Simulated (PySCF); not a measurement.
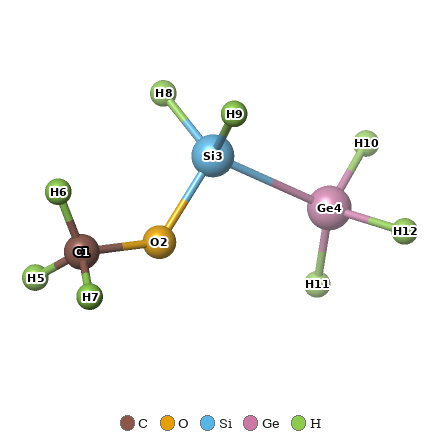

CH₈GeOSi, SMILES CO[SiH2][GeH3], singlet. Vertical core-electron binding energies by ΔSCF (SCAN, pcX-2 on the ionised atom, pcseg-1 elsewhere, spin-free X2C; PySCF, at a GFN2-xTB geometry (no frequency check)), gas phase, against the vacuum level. One atom of each kind was ionised; within a panel, areas follow the number of like atoms and 2j + 1 (2p levels are split by first-order spin-orbit coupling, an approximation), each panel is scaled alone, Gaussians of 0.6 eV full width. Only the regions named are shown.

Q: Predict the Si 2p, Si 1s and C 1s photoelectron lines.

A:
| level | atoms | binding energy (eV) |
| --- | --- | --- |
| Si 2p1/2 | Si3 | 107.6 |
| Si 2p3/2 | Si3 | 107.0 |
| Si 1s | Si3 | 1846.8 |
| C 1s | C1 | 292.5 |

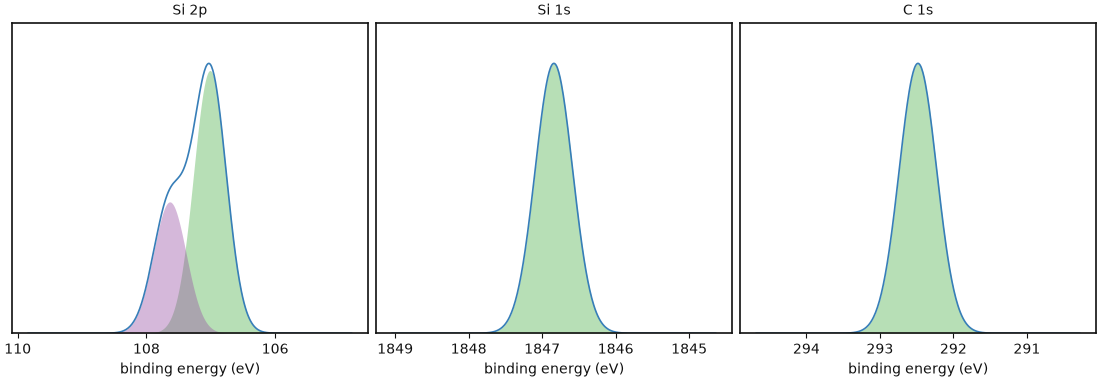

Caveats: one conformer of a flexible molecule; the tight-binding geometry is rougher than a DFT one and adds to the error.

Cost: the PySCF run behind this (12 atoms in its input) took 52 s of wall time on one thread of Arm Neoverse N1, with a peak memory of 0.47 GiB. The host was shared with other jobs.
